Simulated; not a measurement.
# Cs2Ca2Y3N2: what the fields show

Input

```
crystal:
  lattice:
    - [3.589991919, 0.0, 0.0]
    - [-1.7949959595, 3.1090242012, 0.0]
    - [0.0, 0.0, 23.8839462215]
  atoms:
    - { symbol: Cs, position: [0.0, 0.0, 0.2263473852] }
    - { symbol: Cs, position: [0.0, 0.0, 0.7736526148] }
    - { symbol: Ca, position: [0.3333333333, 0.6666666667, 0.9327212797] }
    - { symbol: Ca, position: [0.6666666667, 0.3333333333, 0.0672787203] }
    - { symbol: "Y", position: [0.3333333333, 0.6666666667, 0.3904784731] }
    - { symbol: "Y", position: [0.6666666667, 0.3333333333, 0.6095215269] }
    - { symbol: "Y", position: [0.0, 0.0, 0.5] }
    - { symbol: "N", position: [0.3333333333, 0.6666666667, 0.5604896264] }
    - { symbol: "N", position: [0.6666666667, 0.3333333333, 0.4395103736] }
basis:
  ecutwfc: 420
kpoints:
  mp_grid: { grid: [12, 12, 2] }
hamiltonian:
  xc: pbe
scf:
  occupations: { method: gaussian, width: 0.1 }
output:
  forces: true
  stress: true
  eigenvalues: true
  write_density: true
  write_potential: true
  elf: true
  volumetric_format: npy
relax:
  adjacent_minimum: "off"
  f_tol: 0.01
  max_steps: 30
  cell: { stress_tol: 0.1, fix: [volume] }
```

Run with:

```sh
dft run input.yaml --threads 1 --pin off --max-ram 2560MiB --backend cpu --events-out ev --progress --plain --runs-dir out
```

Below, planes, directions and counts refer to the conventional cell (a = 3.61 Å, b = 3.61 Å, c = 23.65 Å, α = 90.00°, β = 90.00°, γ = 120.00°).

The fields are those of the relaxed geometry.

Space group P-3m1; a generated structure, not necessarily the stable one; changed on purpose from its base cell (volume × 0.94, shape and atoms relaxed); computed without spin polarisation.

The calculation used DFT PBE, scalar-relativistic, plane waves, PAW.

In a PAW calculation such maps are meaningful between the atoms, not at the nuclei.

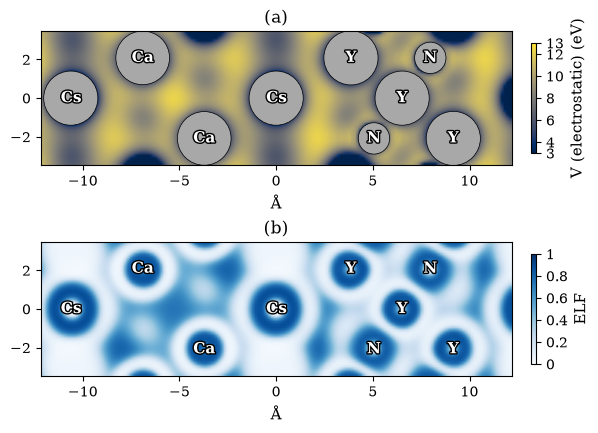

Figure 1. (a) electrostatic potential energy of an electron; (b) electron localisation function on the (110) plane of the conventional cell. Grey discs cover the atomic cores in the potential map.

**What does the map show?**

- Atoms in the plane: Cs, Ca, Y and N.
- Y–N (2.54 Å): the ELF peaks at about 0.80 in the valence shell of N, 0.7 Å from its nucleus, and drops to about 0.10 between the two atoms; no localised pair shows between them.
- The ELF has a maximum of about 0.80 in the space between the atoms, on no atom or two-centre bond.
- The features right at Cs, Ca and Y lie inside the PAW spheres, where the map follows smoothed inner orbitals and isn't to be read closely.
- Outside the cores the potential energy rises away from the atoms and is highest about 2.6 Å from the nearest atoms; its zero is arbitrary.

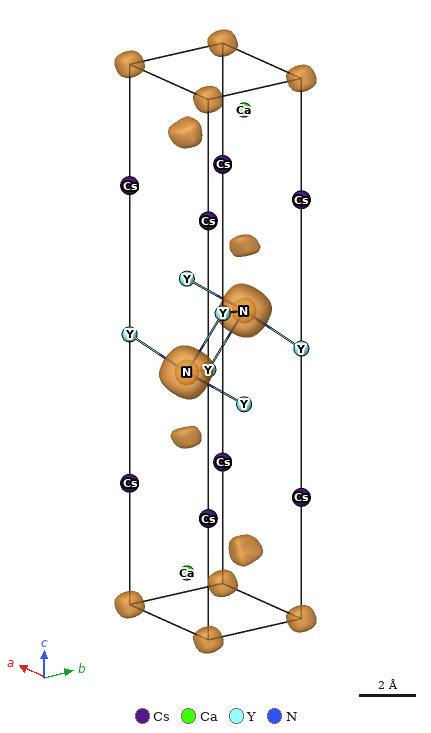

Figure 2. Isosurface of the ELF at 0.7 (orange), seen at an oblique angle. Core shells and regions of very low density are left out. Sticks mark near contacts.

**What do the ELF domains correspond to?**

The ELF exceeds this value in two regions wrapped around N (the valence shell of each) and five pockets between the atoms, centred on no nucleus (multi-centre or interstitial), counted in one cell of 9 atoms. Any copies at cell faces, edges or corners count once. Profiles from the grid: Y–N (2.40 Å): the ELF peaks at about 0.80 in the valence shell of N, 0.7 Å from its nucleus, and drops to about 0.15 between the two atoms; no localised pair shows between them. Cs–Cs (3.61 Å): the ELF is about 0.05 at the midpoint (no shared electron pair shows on this line).

**Does the calculation give a band gap?**

It is gapless in this calculation (a metal or semimetal).

Cost: the PBE fixed-volume relaxation behind this (9 atoms in its input) took 3.9 min of wall time on one thread of Intel Xeon at 2.7 GHz, with a peak memory of 0.76 GiB. The host was shared, so the time is rough. The program was a development build.
